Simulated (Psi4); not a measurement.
## Polarizability calculation of SiNH$_{3}$Cl

The run: polarizability calculation of SiNH$_{3}$Cl, multiplicity 2, SMILES [NH][SiH2]Cl. Method and program: PBE/def2-TZVP, UKS (Psi4 1.11).

The geometry comes from this level: PBE0-D4/def2-TZVP.

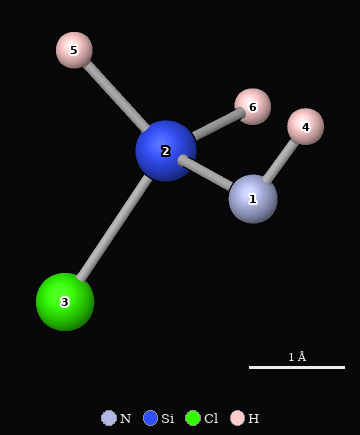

**Figure 1.** The structure as given in the input (ball-and-stick view, seen at a tilt; atoms are numbered from 1 in the order of the input).

## Summary

- outcome: converged
- total energy: −805.880477 hartree
- basis functions: 123
- ⟨S²⟩: 0.753
- dipole moment: 2.29 D
- hardware: 1 thread of Intel Xeon @ 2.50GHz (Skylake/Cascade Lake), 16 GiB of memory available, shared host
- wall time: 2.4 min
- peak memory: 0.79 GiB

## The input (clh3nsi.inp)
```
memory 1600 mb

molecule system {
  0 2
  N     -1.120700    -0.619300    -0.515800
  Si     0.327700     0.083100     0.143100
  Cl     1.532200    -1.405400     0.854900
  H     -1.761400     0.086800    -0.887700
  H      1.072900     0.808700    -0.916500
  H     -0.008600     0.982100     1.275900
  symmetry c1
}

set {
  basis def2-TZVP
  reference uks
  puream true
  scf_type pk
  dft_radial_points 99
  dft_spherical_points 590
  maxiter 150
}

properties("pbe", properties=['dipole_polarizabilities'])
print_variables()
```

Launched with:
```bash
psi4 -i clh3nsi.inp -o clh3nsi.out -n 1
```

## Log
```
Psi4 1.11 release

   => Loading Basis Set <=

    Name: DEF2-TZVP
    Role: ORBITAL
    Keyword: BASIS

         ---------------------------------------------------------
                                   SCF
                              UKS Reference
                        1 Threads,   1525 MiB Core
         ---------------------------------------------------------

  ==> Geometry <==

    Molecular point group: c1
    Full point group: C1

    Geometry (in Angstrom), charge = 0, multiplicity = 2:

       Center              X                  Y                   Z               Mass
    ------------   -----------------  -----------------  -----------------  -----------------
         N           -1.700294417382     0.050933761379    -0.842702459374    14.003074004430
         SI          -0.251894417382     0.753333761379    -0.183802459374    27.976926534650
         CL           0.952605582618    -0.735166238621     0.527997540626    34.968852682000
         H           -2.340994417382     0.757033761379    -1.214602459374     1.007825032230
         H            0.493305582618     1.478933761379    -1.243402459374     1.007825032230
         H           -0.588194417382     1.652333761379     0.948997540626     1.007825032230

  Running in c1 symmetry.

  Rotational constants: A =      0.67067  B =      0.13712  C =      0.11870 [cm^-1]
  Rotational constants: A =  20106.32232  B =   4110.89316  C =   3558.54230 [MHz]
  Nuclear repulsion =  140.520318011058436

  Charge       = 0
  Multiplicity = 2
  Electrons    = 41
  Nalpha       = 21
  Nbeta        = 20

  ==> Algorithm <==

  SCF Algorithm Type is PK.
  DIIS enabled.
  MOM disabled.
  Fractional occupation disabled.
  Guess Type is SAD.
  Energy threshold   = 1.00e-06
  Density threshold  = 1.00e-06
  Integral threshold = 1.00e-12

  ==> Primary Basis <==

  Basis Set: DEF2-TZVP
    Blend: DEF2-TZVP
    Number of shells: 49
    Number of basis functions: 123
    Number of Cartesian functions: 138
    Spherical Harmonics?: true
    Max angular momentum: 3

  ==> DFT Potential <==

   => LibXC <=

    Version 7.1.2

   => Composite Functional: PBE <=

    PBE GGA Exchange-Correlation Functional

    Deriv               =              1
    GGA                 =           TRUE
    Meta                =          FALSE

    Exchange Hybrid     =          FALSE
    MP2 Hybrid          =          FALSE

   => Exchange Functionals <=

    1.0000     XC_GGA_X_PBE

   => Correlation Functionals <=

    1.0000     XC_GGA_C_PBE

   => LibXC Density Thresholds  <==

    XC_GGA_C_PBE:  1.00E-12
    XC_GGA_X_PBE:  1.00E-15

   => Molecular Quadrature <=

    Radial Scheme          =       TREUTLER
    Pruning Scheme         =           NONE
    Nuclear Scheme         =       TREUTLER

    Blocking Scheme        =         OCTREE
    BS radius alpha        =              1
    Pruning alpha          =              1
    Radial Points          =             99
    Spherical Points       =            590
    Total Points           =         334067
    Total Blocks           =           2467
    Max Points             =            256
    Max Functions          =            120
    Weights Tolerance      =       1.00E-15

  ==> Integral Setup <==

  Using in-core PK algorithm.
   Calculation information:
      Number of atoms:                   6
      Number of AO shells:              49
      Number of primitives:             92
      Number of atomic orbitals:       138
      Number of basis functions:       123

      Integral cutoff                 1.00e-12
      Number of threads:                 1

  Performing in-core PK
  Using 58163502 doubles for integral storage.
  We computed 660618 shell quartets total.
  Whereas there are 750925 unique shell quartets.

  ==> DiskJK: Disk-Based J/K Matrices <==

    J tasked:                  Yes
    K tasked:                   No
    wK tasked:                  No
    Memory [MiB]:             1029
    Schwarz Cutoff:          1E-12

  Cached 11.1% of DFT collocation blocks in 0.102 [GiB].

  Minimum eigenvalue in the overlap matrix is 2.3545503439E-03.
  Reciprocal condition number of the overlap matrix is 4.2755022178E-04.
    Using symmetric orthogonalization.

  ==> Pre-Iterations <==

  SCF Guess: Superposition of Atomic Densities via on-the-fly atomic UHF (no occupation information).

   -------------------------
    Irrep   Nso     Nmo
   -------------------------
     A        123     123
   -------------------------
    Total     123     123
   -------------------------

  ==> Iterations <==

                        Total Energy        Delta E     RMS |[F,P]|

   @UKS iter SAD:  -805.51122251716617   -8.05511e+02   0.00000e+00
   @UKS iter   1:  -805.05708944537434    4.54133e-01   9.62736e-03 ADIIS/DIIS
   @UKS iter   2:  -798.38552476697760    6.67156e+00   2.01192e-02 ADIIS/DIIS
   @UKS iter   3:  -805.79754699794375   -7.41202e+00   3.27359e-03 ADIIS/DIIS
   @UKS iter   4:  -805.84758824036271   -5.00412e-02   1.80020e-03 ADIIS/DIIS
   @UKS iter   5:  -805.87578587877726   -2.81976e-02   6.61265e-04 ADIIS/DIIS
   @UKS iter   6:  -805.87878456228395   -2.99868e-03   4.68636e-04 ADIIS/DIIS
   @UKS iter   7:  -805.88034104788676   -1.55649e-03   1.27561e-04 ADIIS/DIIS
   @UKS iter   8:  -805.88047176907037   -1.30721e-04   2.28191e-05 DIIS
   @UKS iter   9:  -805.88047678384066   -5.01477e-06   7.53321e-06 DIIS
   @UKS iter  10:  -805.88047726622278   -4.82382e-07   2.74181e-06 DIIS
   @UKS iter  11:  -805.88047732672919   -6.05064e-08   5.41573e-07 DIIS
  Energy and wave function converged.

  ==> Post-Iterations <==

   Electrons on quadrature grid:
      Nalpha   =   20.9999997481 ; deviation = -2.519e-07
      Nbeta    =   19.9999995295 ; deviation = -4.705e-07
      Ntotal   =   40.9999992775 ; deviation = -7.225e-07

   @Spin Contamination Metric:   3.117282416E-03
   @S^2 Expected:                7.500000000E-01
   @S^2 Observed:                7.531172824E-01
   @S   Expected:                5.000000000E-01
   @S   Observed:                5.000000000E-01

    Orbital Energies [Eh]
    ---------------------

    Alpha Occupied:

       1A   -100.656341     2A    -65.445391     3A    -14.018709
       4A     -9.172104     5A     -6.992405     6A     -6.986602
       7A     -6.986369     8A     -5.089857     9A     -3.501542
      10A     -3.499162    11A     -3.498550    12A     -0.782571
      13A     -0.753003    14A     -0.494917    15A     -0.405672
      16A     -0.364179    17A     -0.359134    18A     -0.295188
      19A     -0.292348    20A     -0.271513    21A     -0.270676

    Alpha Virtual:

      22A     -0.020807    23A     -0.010715    24A      0.022641
      25A      0.045504    26A      0.049452    27A      0.125266
      28A      0.126733    29A      0.146679    30A      0.172894
      31A      0.174202    32A      0.209492    33A      0.241581
      34A      0.249944    35A      0.286694    36A      0.320878
      37A      0.322948    38A      0.342269    39A      0.347712
      40A      0.350972    41A      0.412926    42A      0.422160
      43A      0.424870    44A      0.458992    45A      0.490673
      46A      0.531413    47A      0.550303    48A      0.552488
      49A      0.587834    50A      0.600908    51A      0.799952
      52A      0.865559    53A      0.872890    54A      0.909824
      55A      0.910569    56A      0.931799    57A      0.958063
      58A      1.016393    59A      1.036610    60A      1.038985
      61A      1.074175    62A      1.110603    63A      1.184713
      64A      1.184869    65A      1.278598    66A      1.317190
      67A      1.421744    68A      1.438177    69A      1.486311
      70A      1.494112    71A      1.540928    72A      1.665167
      73A      1.672648    74A      1.723562    75A      1.731814
      76A      1.779861    77A      1.784919    78A      1.817156
      79A      1.877541    80A      1.903568    81A      1.926328
      82A      1.948880    83A      1.953857    84A      1.995875
      85A      2.018965    86A      2.064288    87A      2.087505
      88A      2.104458    89A      2.144710    90A      2.160770
      91A      2.171820    92A      2.217669    93A      2.256267
      94A      2.292478    95A      2.397146    96A      2.453856
      97A      2.454824    98A      2.486188    99A      2.728351
     100A      2.729990   101A      2.828000   102A      3.038017
     103A      3.800273   104A      3.833986   105A      3.889167
     106A      3.975571   107A      4.097317   108A      4.223284
     109A      4.431916   110A      4.530409   111A      4.636270
     112A      4.763518   113A      4.869764   114A      5.326850
     115A      5.996960   116A      6.098092   117A      6.375465
     118A     10.543741   119A     10.545410   120A     10.589161
     121A     11.236247   122A     24.642864   123A     31.189719

    Beta Occupied:

       1A   -100.656383     2A    -65.445601     3A    -14.002395
       4A     -9.172143     5A     -6.992464     6A     -6.986654
       7A     -6.986418     8A     -5.090032     9A     -3.501768
      10A     -3.499440    11A     -3.498779    12A     -0.763750
      13A     -0.732155    14A     -0.489707    15A     -0.394039
      16A     -0.357389    17A     -0.352806    18A     -0.293588
      19A     -0.283651    20A     -0.254162

    Beta Virtual:

      21A     -0.192465    22A     -0.018577    23A     -0.007292
      24A      0.027019    25A      0.048617    26A      0.058505
      27A      0.126226    28A      0.131235    29A      0.148978
      30A      0.175999    31A      0.182165    32A      0.211398
      33A      0.247698    34A      0.254121    35A      0.290791
      36A      0.326421    37A      0.337770    38A      0.344502
      39A      0.350164    40A      0.352580    41A      0.419760
      42A      0.431807    43A      0.448265    44A      0.471733
      45A      0.493932    46A      0.533531    47A      0.553578
      48A      0.557883    49A      0.592971    50A      0.608601
      51A      0.815322    52A      0.873491    53A      0.875305
      54A      0.911631    55A      0.917460    56A      0.934160
      57A      0.961125    58A      1.031798    59A      1.037954
      60A      1.062322    61A      1.076329    62A      1.127847
      63A      1.185108    64A      1.186892    65A      1.280757
      66A      1.332756    67A      1.425321    68A      1.440203
      69A      1.511237    70A      1.527893    71A      1.544292
      72A      1.668672    73A      1.674904    74A      1.725977
      75A      1.733238    76A      1.786891    77A      1.796337
      78A      1.822946    79A      1.881660    80A      1.908710
      81A      1.930128    82A      1.961629    83A      1.972694
      84A      1.996335    85A      2.039021    86A      2.077335
      87A      2.091046    88A      2.133501    89A      2.147625
      90A      2.165469    91A      2.189283    92A      2.221986
      93A      2.275131    94A      2.298400    95A      2.404683
      96A      2.460766    97A      2.468535    98A      2.491745
      99A      2.736650   100A      2.744318   101A      2.830297
     102A      3.067691   103A      3.854645   104A      3.890300
     105A      3.955204   106A      4.030515   107A      4.160347
     108A      4.229834   109A      4.512045   110A      4.623351
     111A      4.712425   112A      4.779150   113A      4.895818
     114A      5.347857   115A      5.997453   116A      6.097704
     117A      6.377288   118A     10.543670   119A     10.545333
     120A     10.589161   121A     11.236287   122A     24.642819
     123A     31.210329

    Final Occupation by Irrep:
              A
    DOCC [    20 ]
    SOCC [     1 ]
    NA   [    21 ]
    NB   [    20 ]

  @UKS Final Energy:  -805.88047732672919

   => Energetics <=

    Nuclear Repulsion Energy =            140.5203180110584356
    One-Electron Energy =               -1392.6667543409530481
    Two-Electron Energy =                 503.0534441678105395
    DFT Exchange-Correlation Energy =     -56.7874851646450836
    Empirical Dispersion Energy =           0.0000000000000000
    VV10 Nonlocal Energy =                  0.0000000000000000
    Total Energy =                       -805.8804773267291921

  UHF NO Occupations:
  HONO-2 :   19  A 1.9997032
  HONO-1 :   20  A 1.9992142
  HONO-0 :   21  A 1.0000000
  LUNO+0 :   22  A 0.0007858
  LUNO+1 :   23  A 0.0002968
  LUNO+2 :   24  A 0.0002402
  LUNO+3 :   25  A 0.0001987

Computation Completed

Properties will be evaluated at   0.000000,   0.000000,   0.000000 [a0]

Properties computed using the PBE density matrix

 Multipole Moments:

 ------------------------------------------------------------------------------------
     Multipole            Electronic (a.u.)      Nuclear  (a.u.)        Total (a.u.)
 ------------------------------------------------------------------------------------

 L = 1.  Multiply by 2.5417464519 to convert [e a0] to [Debye]
 Dipole X            :          2.8907620           -3.1561660           -0.2654040
 Dipole Y            :         -3.4944328            4.3344350            0.8400022
 Dipole Z            :          1.7022285           -1.8995543           -0.1973258
 Magnitude           :                                                    0.9027627

 ------------------------------------------------------------------------------------

         ---------------------------------------------------------
                       CPSCF Linear Response Solver
         ---------------------------------------------------------

   ==> Requested Responses <==

    Dipole polarizabilities

   ==> Coupled-Perturbed UKS Solver <==

    Maxiter             =         100
    Convergence         =   1.000E-06
    Number of equations =           6
   -----------------------------------------------------
     Iter   Residual RMS      Max RMS  Remain  Time [s]
   -----------------------------------------------------
    Guess      3.069e+00    3.208e+00       3         8
        1      1.157e+00    1.297e+00       3        15
        2      4.105e-01    4.290e-01       3        23
        3      1.354e-01    1.537e-01       3        30
        4      3.933e-02    4.152e-02       3        37
        5      1.256e-02    1.305e-02       3        44
        6      3.880e-03    4.760e-03       3        52
        7      1.577e-03    2.102e-03       3        59
        8      5.285e-04    6.483e-04       3        66
        9      1.967e-04    2.582e-04       3        74
       10      6.911e-05    9.974e-05       3        81
       11      2.003e-05    2.761e-05       3        88
       12      5.740e-06    8.284e-06       3        96
       13      1.612e-06    1.935e-06       3       103
       14      3.706e-07    3.785e-07       0       111
   -----------------------------------------------------

    Solver has converged.

   ==> Response Properties <==

    => Dipole polarizabilities <=

              X          Y          Z
    ----- ---------- ---------- ----------
      X     49.65703   -2.20762    6.24199
      Y     -2.20762   47.15101   -1.86339
      Z      6.24199   -1.86339   40.58169

	total time  =        145 seconds =       2.42 minutes

  Variable Map:
  ----------------------------------------------------------------------------
  "CURRENT ENERGY"              =>    -805.880477326729
  "CURRENT REFERENCE ENERGY"    =>    -805.880477326729
  "DD SOLVATION ENERGY"         =>       0.000000000000
  "DFT FUNCTIONAL TOTAL ENERGY" =>    -805.880477326729
  "DFT TOTAL ENERGY"            =>    -805.880477326729
  "DFT VV10 ENERGY"             =>       0.000000000000
  "DFT XC ENERGY"               =>     -56.787485164645
  "DIPOLE POLARIZABILITY XX"    =>      49.657032237205
  "DIPOLE POLARIZABILITY XY"    =>      -2.207615845614
  "DIPOLE POLARIZABILITY XZ"    =>       6.241992729397
  "DIPOLE POLARIZABILITY YX"    =>      -2.207615603835
  "DIPOLE POLARIZABILITY YY"    =>      47.151009539154
  "DIPOLE POLARIZABILITY YZ"    =>      -1.863390806250
  "DIPOLE POLARIZABILITY ZX"    =>       6.241993732086
  "DIPOLE POLARIZABILITY ZY"    =>      -1.863389429704
  "DIPOLE POLARIZABILITY ZZ"    =>      40.581694398306
  "GRID ELECTRONS ALPHA"        =>      20.999999748076
  "GRID ELECTRONS BETA"         =>      19.999999529466
  "GRID ELECTRONS TOTAL"        =>      40.999999277542
  "NUCLEAR REPULSION ENERGY"    =>     140.520318011058
  "ONE-ELECTRON ENERGY"         =>   -1392.666754340953
  "PCM POLARIZATION ENERGY"     =>       0.000000000000
  "PE ENERGY"                   =>       0.000000000000
  "SCF ITERATION ENERGY"        =>    -805.880477326729
  "SCF ITERATIONS"              =>      11.000000000000
  "SCF TOTAL ENERGY"            =>    -805.880477326729
  "TWO-ELECTRON ENERGY"         =>     503.053444167811
  "XC GRID RADIAL POINTS"       =>      99.000000000000
  "XC GRID SPHERICAL POINTS"    =>     590.000000000000
  "XC GRID TOTAL POINTS"        =>  334067.000000000000

  Array Variable Map:
  ----------------------------------------------------------------------------
  "PBE DIPOLE"                  =>      -0.265403965305 ... -0.197325825350 1 by 3
  "SCF DIPOLE"                  =>      -0.265403965305 ... -0.197325825350 1 by 3
  "SCF TOTAL ENERGIES"          =>    -805.511222517166 ... -805.880477326729 1 by 12

    Psi4 run time: 0:02:25.45
```
